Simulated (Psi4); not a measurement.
# C3H9N (propylamine): B3LYP/6-31G(d) (Cartesian functions)

What is the vertical singlet–triplet gap of C3H9N (propylamine) at B3LYP/6-31G* (Cartesian functions)? 

The results are computed with Psi4 1.11.

1 further run of the same task is left out (set aside as unsound or not needed).

### Step 1. The molecule

C3H9N has 13 atoms, charge 0, and is taken as a singlet. SMILES: `CCCN`. The shape is that of a PBE0-D4/def2-TZVP optimisation. This is one conformer, not always the lowest.

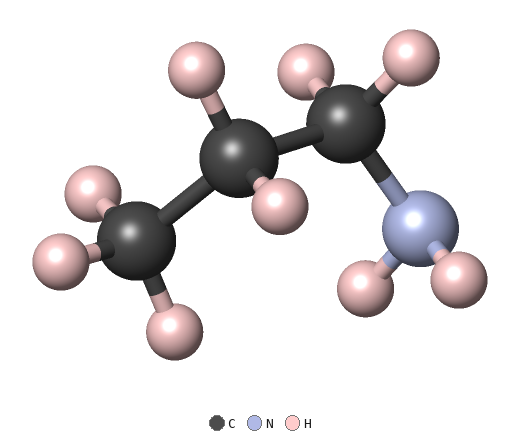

The structure, seen from a chosen angle (carbon dark grey, nitrogen light blue, hydrogen pink).

### Step 2. Energy and gradient at B3LYP/6-31G(d) (Cartesian functions)

Input file c3h9n.xyz:

```xyz
13
C3H9N
C     -1.377900     0.221800     0.509700
C     -0.298300    -0.788700     0.163000
C      1.099100    -0.182300     0.067600
N      1.304000     0.822500    -0.961500
H     -2.359000    -0.251500     0.588100
H     -1.167200     0.709300     1.466500
H     -1.456900     1.003200    -0.251000
H     -0.539700    -1.277600    -0.788900
H     -0.282600    -1.582700     0.918600
H      1.361700     0.270300     1.030600
H      1.826800    -0.983100    -0.098000
H      1.066200     0.451400    -1.873800
H      0.709100     1.626300    -0.805800
```

Input file c3h9n.py:

```python
import psi4

psi4.set_memory('1600 MB')
psi4.set_num_threads(1)
psi4.core.set_output_file('c3h9n.out', False)

with open('c3h9n.xyz') as f:
    atoms = ''.join(f.readlines()[2:])
m = psi4.geometry('0 1\n' + atoms + 'symmetry c1\nno_reorient\nno_com')

options = {'basis': '6-31G*', 'puream': False, 'e_convergence': 1e-09, 'd_convergence': 1e-08, 'scf_type': 'pk', 'dft_radial_points': 99, 'dft_spherical_points': 590}
psi4.set_options(options)

result, w = psi4.gradient("b3lyp", molecule=m, return_wfn=True)
psi4.oeprop(w, "QUADRUPOLE", "DIPOLE", "MAYER_INDICES")
print('gradient / Eh bohr^-1')
print(result.np.round(6))
print(f'energy = {w.energy():.10f} Eh')
for k, v in sorted(psi4.core.scalar_variables().items()):
    print(f'{k:45s} {v:18.10f}')
```

Started as:

```console
$ python c3h9n.py
```

c3h9n.out:

```text
[...]
  Running in c1 symmetry.
[...]
  Nuclear repulsion =  133.634733854734606
[...]
  Multiplicity = 1
[...]
  Nalpha       = 17
  Nbeta        = 17
[...]
    Number of basis functions: 78
[...]
   @RKS iter   1:  -174.06603646936307   -2.07101e-01   1.16973e-02 ADIIS/DIIS
[...]
   @RKS iter  11:  -174.48359505429573   -2.02363e-11   6.51131e-09 DIIS
[...]
    Orbital Energies [Eh]
    ---------------------
    Doubly Occupied:
       1A    -14.304904     2A    -10.198087     3A    -10.175520
       4A    -10.173550     5A     -0.877623     6A     -0.762846
       7A     -0.665325     8A     -0.580582     9A     -0.492981
      10A     -0.451745    11A     -0.434322    12A     -0.412563
      13A     -0.378772    14A     -0.353078    15A     -0.336188
      16A     -0.329671    17A     -0.225587
[...]
  @RKS Final Energy:  -174.48359505429573
   => Energetics <=
    Nuclear Repulsion Energy =            133.6347338547346055
    One-Electron Energy =                -498.4603504822271702
    Two-Electron Energy =                 211.8640240391177656
    DFT Exchange-Correlation Energy =     -21.5220024659209592
    Empirical Dispersion Energy =           0.0000000000000000
    VV10 Nonlocal Energy =                  0.0000000000000000
    Total Energy =                       -174.4835950542957335
[...]
  -Total Gradient:
     Atom            X                  Y                   Z
    ------   -----------------  -----------------  -----------------
       1        0.003853516248    -0.002240658493    -0.001076561825
       2        0.000744108196     0.004823776621    -0.000056654383
       3       -0.002838906438     0.001688246062    -0.002564225607
       4       -0.007593619203    -0.003865881721     0.001430603413
       5        0.002267895964     0.000860490409    -0.000291871921
       6       -0.000134953323    -0.001200294947    -0.001964269064
       7        0.000096282149    -0.001824718503     0.001452104755
       8        0.000724774263     0.001251204083     0.001901441176
       9        0.000412549265     0.001853671288    -0.001454591548
      10       -0.000770333578    -0.001061956710    -0.001708101998
      11       -0.001717530906     0.001457855434     0.000525191209
      12        0.001747917206     0.001681648960     0.004181209619
[...]
 Multipole Moments:
 ------------------------------------------------------------------------------------
     Multipole            Electronic (a.u.)      Nuclear  (a.u.)        Total (a.u.)
 ------------------------------------------------------------------------------------
 L = 1.  Multiply by 2.5417464519 to convert [e a0] to [Debye]
 Dipole X            :         -9.6415086            9.1156609           -0.5258477
 Dipole Y            :         -2.4559198            2.3203947           -0.1355251
 Dipole Z            :          3.9277928           -3.9729602           -0.0451674
 Magnitude           :                                                    0.5449064
 L = 2.  Multiply by 1.3450342976 to convert [e a0^2] to [Debye ang]
 Quadrupole XX       :       -192.6592238          169.0133144          -23.6459094
 Quadrupole XY       :        -21.4405049           19.7506525           -1.6898524
[...]
```

On the terminal:

```text
gradient / Eh bohr^-1
[[ 3.854e-03 -2.241e-03 -1.077e-03]
 [ 7.440e-04  4.824e-03 -5.700e-05]
 [-2.839e-03  1.688e-03 -2.564e-03]
 [-7.594e-03 -3.866e-03  1.431e-03]
 [ 2.268e-03  8.600e-04 -2.920e-04]
 [-1.350e-04 -1.200e-03 -1.964e-03]
 [ 9.600e-05 -1.825e-03  1.452e-03]
 [ 7.250e-04  1.251e-03  1.901e-03]
 [ 4.130e-04  1.854e-03 -1.455e-03]
 [-7.700e-04 -1.062e-03 -1.708e-03]
 [-1.718e-03  1.458e-03  5.250e-04]
 [ 1.748e-03  1.682e-03  4.181e-03]
 [ 3.206e-03 -3.426e-03 -3.720e-04]]
energy = -174.4835950543 Eh
CURRENT ENERGY                                   -174.4835950543
CURRENT REFERENCE ENERGY                         -174.4835950543
DD SOLVATION ENERGY                                 0.0000000000
DFT FUNCTIONAL TOTAL ENERGY                      -174.4835950543
DFT TOTAL ENERGY                                 -174.4835950543
DFT VV10 ENERGY                                     0.0000000000
DFT XC ENERGY                                     -21.5220024659
GRID ELECTRONS ALPHA                               16.9999972891
GRID ELECTRONS BETA                                16.9999972891
GRID ELECTRONS TOTAL                               33.9999945781
NUCLEAR REPULSION ENERGY                          133.6347338547
ONE-ELECTRON ENERGY                              -498.4603504822
PCM POLARIZATION ENERGY                             0.0000000000
PE ENERGY                                           0.0000000000
SCF ITERATION ENERGY                             -174.4835950543
SCF ITERATIONS                                     11.0000000000
SCF TOTAL ENERGY                                 -174.4835950543
TWO-ELECTRON ENERGY                               211.8640240391
XC GRID RADIAL POINTS                              99.0000000000
XC GRID SPHERICAL POINTS                          590.0000000000
XC GRID TOTAL POINTS                           706992.0000000000
```

It took 20 s on 1 thread of Intel Xeon 6975P-C (Granite Rapids), shared host; peak memory 1.1 GiB.

### Step 3. The triplet: a single-point energy at UB3LYP/6-31G(d) (Cartesian functions)

Input file calc.in:

```
memory 1600 mb

molecule {
  0 3
  C     -2.60385363     0.41914125     0.96319341
  C     -0.56370530    -1.49042699     0.30802536
  C      2.07699798    -0.34449707     0.12774549
  N      2.46420287     1.55429974    -1.81697167
  H     -4.45786393    -0.47526612     1.11134793
  H     -2.20568833     1.34038274     2.77128336
  H     -2.75314199     1.89577325    -0.47432126
  H     -1.01988519    -2.41431410    -1.49080494
  H     -0.53403660    -2.99086954     1.73590242
  H      2.57324006     0.51079297     1.94755174
  H      3.45215168    -1.85778975    -0.18519316
  H      2.01482599     0.85302237    -3.54096881
  H      1.34000479     3.07326160    -1.52274131
  units bohr
  symmetry c1
}

set {
  basis                6-31G*
  reference            uks
  puream               false
  e_convergence        1e-09
  d_convergence        1e-08
  scf_type             pk
  dft_radial_points    99
  dft_spherical_points 590
  maxiter              200
}

e, wfn = energy("b3lyp", return_wfn=True)
oeprop(wfn, "QUADRUPOLE", "LOWDIN_CHARGES", "DIPOLE", title="B3LYP")
```

Started as:

```console
$ psi4 -i calc.in -o calc.out -n 1
```

calc.out:

```text
[...]
  Running in c1 symmetry.
[...]
  Nuclear repulsion =  133.634733903478917
[...]
  Multiplicity = 3
[...]
  Nalpha       = 18
  Nbeta        = 16
[...]
    Number of basis functions: 78
[...]
   @UKS iter   1:  -173.88887900123510   -2.99431e-02   1.00923e-02 DIIS/ADIIS
[...]
   @UKS iter  15:  -174.23156301912337   -1.36424e-12   5.32568e-09 DIIS
[...]
   @S^2 Observed:                2.003195239E+00
[...]
    Orbital Energies [Eh]
    ---------------------
    Alpha Occupied:
       1A    -14.426108     2A    -10.243820     3A    -10.210312
       4A    -10.170288     5A     -0.973437     6A     -0.794399
       7A     -0.697424     8A     -0.611972     9A     -0.559375
      10A     -0.496722    11A     -0.486984    12A     -0.448153
      13A     -0.410771    14A     -0.393118    15A     -0.356401
      16A     -0.348002    17A     -0.343280    18A     -0.000734
    Alpha Virtual:
      19A      0.091945    20A      0.096863    21A      0.129809
      22A      0.141335    23A      0.147333    24A      0.165755
      25A      0.182568    26A      0.195812    27A      0.197216
[...]
  @UKS Final Energy:  -174.23156301912337
   => Energetics <=
    Nuclear Repulsion Energy =            133.6347339034789172
    One-Electron Energy =                -496.9497779149443204
    Two-Electron Energy =                 210.5324568624964741
    DFT Exchange-Correlation Energy =     -21.4489758701544737
    Empirical Dispersion Energy =           0.0000000000000000
    VV10 Nonlocal Energy =                  0.0000000000000000
    Total Energy =                       -174.2315630191233709
[...]
 Multipole Moments:
 ------------------------------------------------------------------------------------
     Multipole            Electronic (a.u.)      Nuclear  (a.u.)        Total (a.u.)
 ------------------------------------------------------------------------------------
 L = 1.  Multiply by 2.5417464519 to convert [e a0] to [Debye]
 Dipole X            :          2.5834497           -2.2900075            0.2934422
 Dipole Y            :         -0.1238429           -0.3905031           -0.5143460
 Dipole Z            :         -0.2990642            0.8046040            0.5055398
 Magnitude           :                                                    0.7786082
 L = 2.  Multiply by 1.3450342976 to convert [e a0^2] to [Debye ang]
 Quadrupole XX       :       -187.7568317          166.7235749          -21.0332569
 Quadrupole XY       :        -18.8705934           19.1548386            0.2842453
[...]
```

Run time: 32 s. Hardware: 1 thread of Intel Xeon 6975P-C (Granite Rapids), shared host; peak memory 1.1 GiB.

### Step 4. Summary of results

At B3LYP/6-31G* (Cartesian functions):

| quantity | value |
| --- | --- |
| singlet: total energy | -174.48360 Eh |
| singlet: dipole moment | 1.39 D |
| singlet: HOMO energy | -6.14 eV |
| singlet: LUMO energy | 2.12 eV |
| singlet: HOMO–LUMO gap | 8.26 eV |
| singlet: largest force on an atom | 0.444 eV/Å |
| triplet: total energy | -174.23156 Eh |
| triplet: dipole moment | 1.98 D |
| triplet: HOMO energy (highest over α and β) | -0.02 eV |
| triplet: ⟨S²⟩ | 2.003 |
| vertical energy of the triplet above the singlet | 6.858 eV |

**Reading.** At this shape the triplet lies 6.86 eV (158 kcal/mol) above the singlet. The largest force (singlet) is 0.44 eV/Å: the shape isn't a stationary point for this species at this level.
